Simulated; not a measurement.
Ligand exchange: Si(CH3)(NH2)3 + C2H9NSi → Si(CH3)(NH2)2(SiH3) + C2H8N2

Gas-phase species: Si(CH3)(NH2)3, singlet; C2H9NSi `CCN[SiH3]`, singlet; Si(CH3)(NH2)2(SiH3), singlet; C2H8N2 (ethylhydrazine) `CCNN`, singlet. The partners trade NH2 for SiH3: Si–NH2 and N–SiH3 bonds give way to Si–SiH3 and N–NH2.

Shapes, held fixed at every level: PBE0-D4/def2-TZVP. Flexible molecules stand in one conformer, not always the lowest. Programs: an electronic-structure code. Electronic energies: no zero-point or thermal term.

```csv
level,kind,ΔE (kJ/mol),less CCSD(T)/CBS estimate
B3LYP-D4/def2-TZVPP,global hybrid,+274.0,-10.8
PBE0-D4/def2-TZVPP,global hybrid,+259.0,-25.8
wB97M-V/def2-TZVPP,range-separated hybrid,+283.6,-1.2
B2PLYP/def2-TZVPP,double hybrid,+284.9,+0.1
MP2/def2-TZVPP,perturbation theory,+299.2,+14.4
CCSD(T)/def2-TZVPP,coupled cluster or CI,+281.4,-3.4
CCSD/def2-TZVPP,coupled cluster or CI,+285.7,+0.9
CCSD(T)/CBS estimate,coupled cluster or CI,+284.8,0.0
```

The highest level, CCSD(T)/CBS estimate, gives ΔE = +284.8 kJ/mol; the levels span +259.0 to +299.2. The column of differences is taken from that level and isn't an error. No measured value is set beside it here. The CBS estimate extrapolates MP2 from def2-TZVPP and def2-QZVPP and adds CCSD(T) − MP2 in the triple-zeta set, cores frozen.

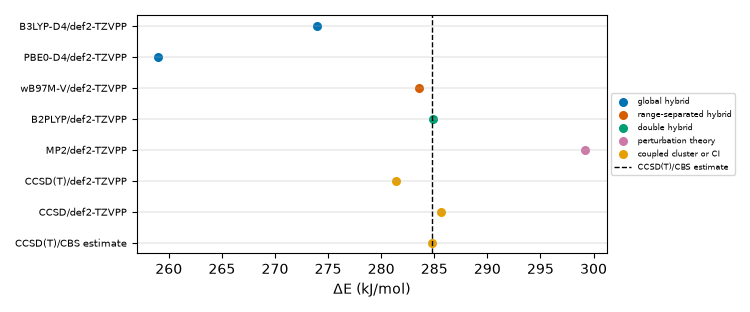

The values of the table, level by level.

Time and hardware: 26 timed runs behind this (inputs of 12 to 15 atoms) took 1.4 s to 5 min of wall time each (median 8.3 s), on 2 to 4 threads of various AMD EPYC and Intel Xeon processors (where recorded), plus one NVIDIA H100 GPU for 6 of the runs. Some hosts and some GPUs were shared, and the program was a development build.
